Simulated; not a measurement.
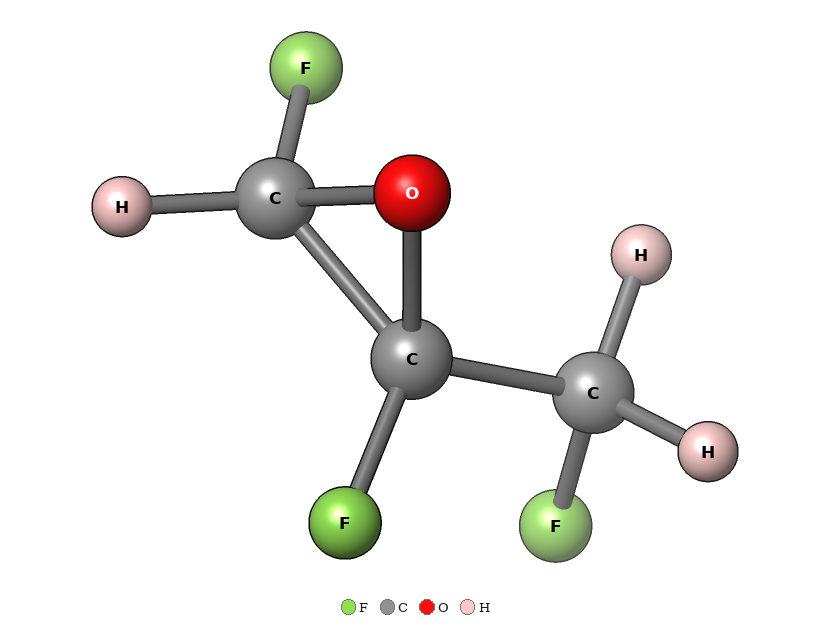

Orthographic view. Atoms fade into the background with distance from the viewer. The computed structure is the end point of a PBE0-D4/def2-TZVP optimisation.

> Write the InChI string.

InChI=1S/C3H3F3O/c4-1-3(6)2(5)7-3/h2H,1H2/t2-,3-/m1/s1

The PBE0-D4/def2-TZVP relaxation behind this (10 atoms in its input) took 58 s of wall time on 4 threads of Intel Xeon at 2.5 GHz. The host was shared, so the time is rough. The program was a development build.
